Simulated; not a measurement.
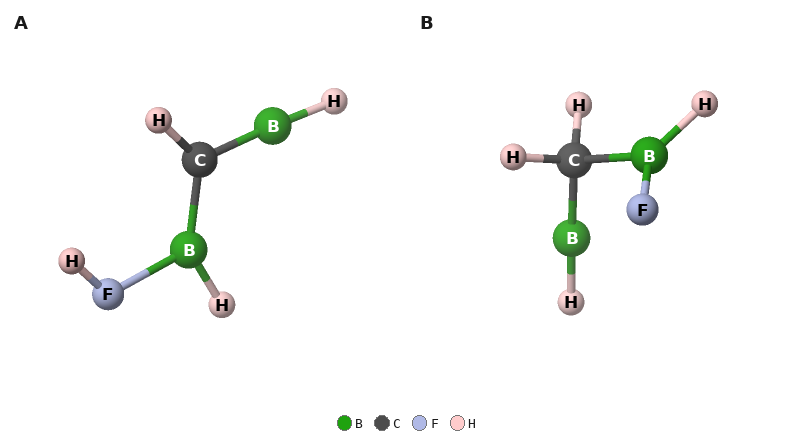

2 stationary structures of one formula. Charge +1, singlet. Geometries: PBE0-D4/def2-TZVP. Electronic energies: RHF-CCSD(T) (frozen core)/def2-TZVPP, without zero-point energy. No frequency run is at hand to confirm each as a minimum. Each is one conformer, not always the lowest.

Question: Which structure is the most stable?

Answer: B is lowest (C1); A lies 153.5 kJ/mol above it (Cs).

Give E(B) − E(A) in kJ/mol at these levels too: PBE0-D4/def2-TZVPP; PBE-D4/def2-TZVPP; ωB97M-V/def2-TZVPP; r2SCAN-D4/def2-TZVPP; RHF-CCSD(T) (frozen core)/def2-TZVPP; B3LYP-D4/def2-TZVPP; PBE0-D4/def2-TZVP.

```json
{"level": "PBE0-D4/def2-TZVPP", "E(B) − E(A) (kJ/mol)": "−156.9"}
{"level": "PBE-D4/def2-TZVPP", "E(B) − E(A) (kJ/mol)": "−151.7"}
{"level": "ωB97M-V/def2-TZVPP", "E(B) − E(A) (kJ/mol)": "−153.0"}
{"level": "r2SCAN-D4/def2-TZVPP", "E(B) − E(A) (kJ/mol)": "−156.9"}
{"level": "RHF-CCSD(T) (frozen core)/def2-TZVPP", "E(B) − E(A) (kJ/mol)": "−153.5"}
{"level": "B3LYP-D4/def2-TZVPP", "E(B) − E(A) (kJ/mol)": "−154.9"}
{"level": "PBE0-D4/def2-TZVP", "E(B) − E(A) (kJ/mol)": "−160.4"}
```

Run times: 14 timed runs behind this (inputs of 8 atoms) took 1.8 to 46 s of wall time each (median 3.5 s), on 2 threads of Arm Neoverse V1. Among them: PBE-D4/def2-TZVPP (2 runs), 1.8 to 1.9 s each; CCSD(T)/def2-TZVPP (2 runs), 42 to 46 s each. The times give a sense of scale, and aren't a controlled comparison. The hosts were shared, so the times are rough. The program was a development build.
